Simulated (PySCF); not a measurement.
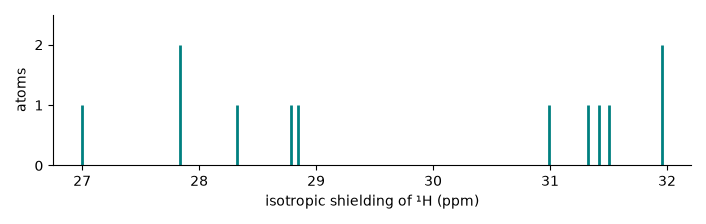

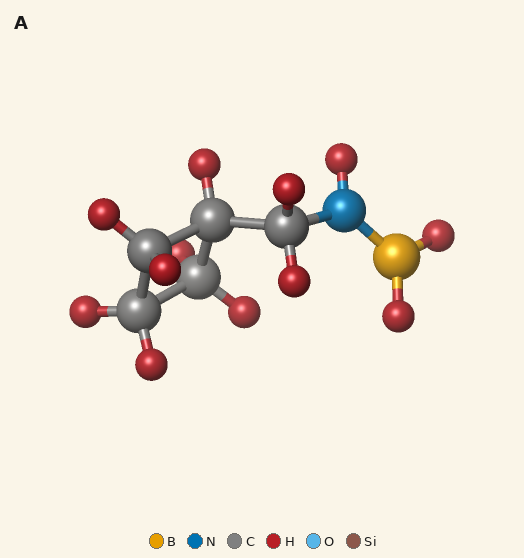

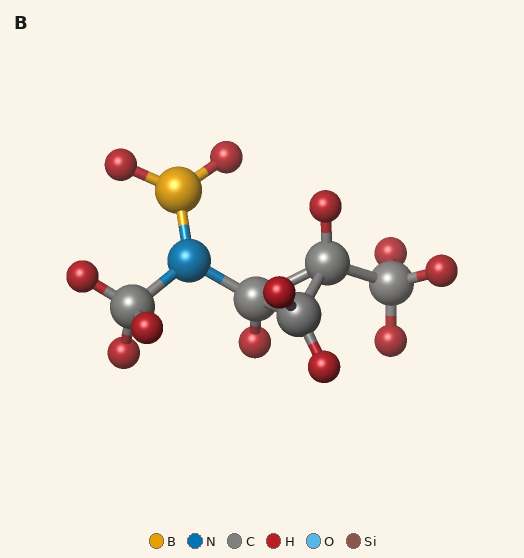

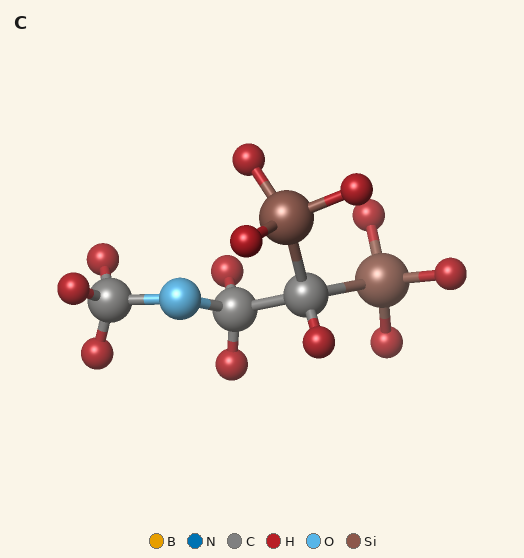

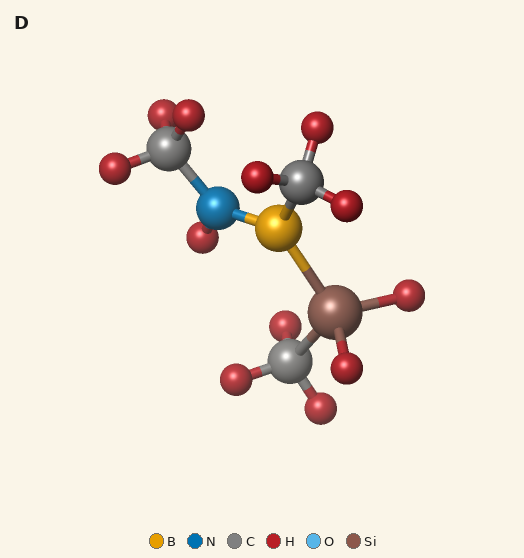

The sticks are computed shieldings of one of the molecules, for one fixed geometry (GFN2-xTB) with near-equal lines merged to their mean. Low shielding means a high chemical shift. Method: GIAO PBE0/pcSseg-1 NMR shielding, non-relativistic, gas phase (PySCF 2.14.0).

**Match the spectrum to a structure.**

D, `CNB(C)[SiH2]C`. Its 12 H atoms give lines at 27.00, 27.84 (2 atoms), 28.32, 28.79, 28.85, 30.99, 31.32, 31.42, 31.50, 31.96 (2 atoms) ppm.

The geometry is semi-empirical. Around B, Si such bond lengths and angles can be off by a tenth of an ångström or more and by several degrees, and values that hang on the shape move with them.

Timing: 4 timed runs behind this (PBE0/pcSseg-1 NMR shielding; inputs of 18 to 19 atoms) took 27 to 36 s of wall time each, on one thread of Arm Neoverse V1. The hosts were shared with other jobs.
